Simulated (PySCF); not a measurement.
**NMR shielding calculation of C4H6BrGeN**

- system: C4H6BrGeN
- method: GIAO PBE0/pcSseg-1 NMR shielding, non-relativistic, gas phase (PySCF 2.14.0)

The geometry comes from this level: GFN2-xTB. Figures and captions count atoms from 1; the log counts them from 0 in places.

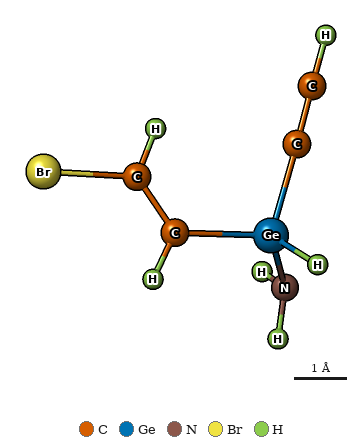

The structure as given in the input (ball-and-stick view, seen at a tilt). Sticks mark near contacts.

**Input**
```
{"job": {"xc": "PBE0", "basis": "pcSseg-1", "kind": "nmr", "pop": false}, "charge": 0, "multiplicity": 1}
C     -1.402441     1.436389     1.984964
C     -1.078103     1.014295     0.906653
Ge    -0.531109     0.333322    -0.783340
N     -1.688702    -0.997518    -1.194615
C      1.353362    -0.227565    -0.623432
C      1.972180    -0.257235     0.538757
Br     3.777073    -0.823028     0.760362
H     -1.696827     1.809941     2.924914
H     -0.690928     1.362133    -1.867008
H     -1.602042    -1.422974    -2.106483
H     -1.804644    -1.729581    -0.507766
H      1.870687    -0.543494    -1.519666
H      1.517105     0.045801     1.468932
```

The first line tells a small driver script what to run in PySCF; the rest is the geometry in Å.

Launch command:
```bash
OMP_NUM_THREADS=1 python <driver script> task.json out
```

**Output**
```
coarse grid: 55424 points
cycle   1  E = -4860.4141497642  dE = -1.099e+00  |g| = 1.220e+00  |ddm| = 3.789e+00
cycle   2  E = -4860.3577560569  dE =  5.639e-02  |g| = 1.176e+00  |ddm| = 1.385e+00
cycle   3  E = -4860.5249029316  dE = -1.671e-01  |g| = 2.252e-01  |ddm| = 9.201e-01
cycle   4  E = -4860.5327215501  dE = -7.819e-03  |g| = 9.193e-02  |ddm| = 2.113e-01
cycle   5  E = -4860.5344356264  dE = -1.714e-03  |g| = 2.504e-02  |ddm| = 8.304e-02
cycle   6  E = -4860.5345586648  dE = -1.230e-04  |g| = 1.002e-02  |ddm| = 2.093e-02
cycle   7  E = -4860.5345816096  dE = -2.294e-05  |g| = 2.037e-03  |ddm| = 7.820e-03
cycle   8  E = -4860.5345823604  dE = -7.507e-07  |g| = 1.059e-03  |ddm| = 2.239e-03
final grid: 114168 points
cycle   9  E = -4860.5345484961  dE =  6.245e-07  |g| = 1.940e-03  |ddm| = 2.452e-03
cycle  10  E = -4860.5345459282  dE =  2.568e-06  |g| = 3.742e-03  |ddm| = 4.081e-03
cycle  11  E = -4860.5345493972  dE = -3.469e-06  |g| = 3.462e-04  |ddm| = 2.699e-03
cycle  12  E = -4860.5345494257  dE = -2.847e-08  |g| = 4.846e-05  |ddm| = 2.434e-04
cycle  13  E = -4860.5345494263  dE = -5.566e-10  |g| = 6.704e-06  |ddm| = 4.258e-05
```

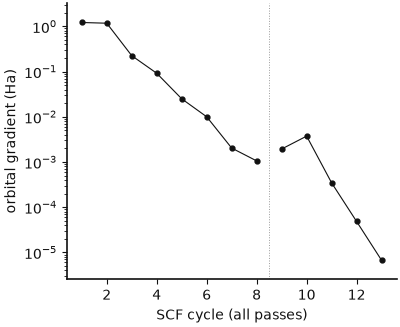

Convergence of the self-consistent field: orbital gradient against the SCF cycle. The dotted line marks the change from a coarse to the final integration grid. The first 8 cycles use a coarse grid, the final grid takes over at cycle 9, and the field converges after 13 cycles in all.

```
converged SCF energy = -4860.5345494263

GIAO shielding tensors (ppm)
atom      isotropic    diamagn.    paramagn.     s11        s22        s33       span
  0 C       82.942     259.531    -176.588     -6.287      0.247    254.867    261.154
  1 C      101.672     268.359    -166.687      2.704     10.278    292.035    289.331
  2 Ge    1405.870    2752.763   -1346.894   1307.442   1418.815   1491.353    183.911
  3 N      253.292     318.155     -64.864    224.462    260.199    275.214     50.752
  4 C       43.388     259.846    -216.458    -64.242     48.269    146.136    210.377
  5 C       41.883     251.800    -209.918    -61.961     64.426    123.182    185.143
  6 Br    1967.777    3120.895   -1153.118   1368.149   1701.983   2833.201   1465.053
  7 H       29.796      33.067      -3.271     24.159     24.722     40.506     16.347
  8 H       26.645      26.927      -0.282     20.361     21.016     38.558     18.196
  9 H       31.507      30.003       1.504     23.492     26.625     44.405     20.913
 10 H       31.490      31.431       0.059     23.617     27.943     42.909     19.292
 11 H       25.129      31.040      -5.911     22.464     23.079     29.843      7.378
 12 H       24.773      30.987      -6.214     18.482     23.770     32.067     13.586
```

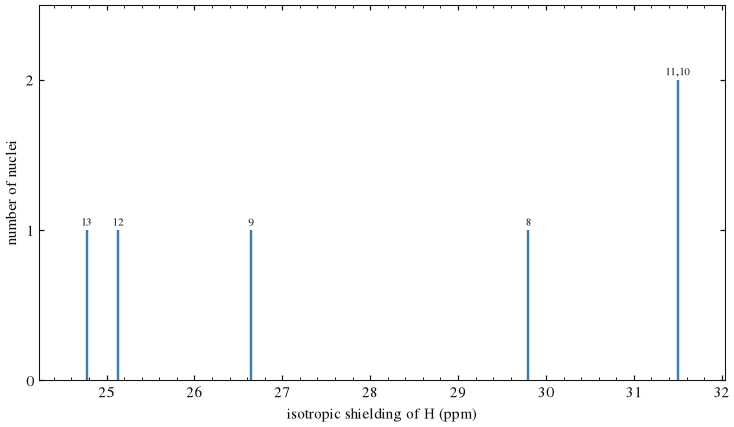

Isotropic shieldings of the hydrogen nuclei in this fixed geometry, labelled by atom number; shielding grows to the right, so chemical shift grows to the left. The least shielded is H13 (24.8 ppm), the most shielded H10 (31.5 ppm).

**Summary**

```csv
quantity,value
outcome,converged
total energy,−4860.534549 hartree
HOMO,−7.28 eV
LUMO,−0.71 eV
dipole moment,1.17 D
"isotropic shielding, C",41.9 to 101.7 ppm
"isotropic shielding, Ge",1405.9 ppm
"isotropic shielding, N",253.3 ppm
"isotropic shielding, Br",1967.8 ppm
"isotropic shielding, H",24.8 to 31.5 ppm
hardware,"1 CPU thread, shared host"
wall time,30 s
peak memory,0.88 GiB
```

Spin–orbit coupling is left out, which matters for the heavy atoms.

Hardware: one thread of Arm Neoverse V1. The machine was shared with other jobs.
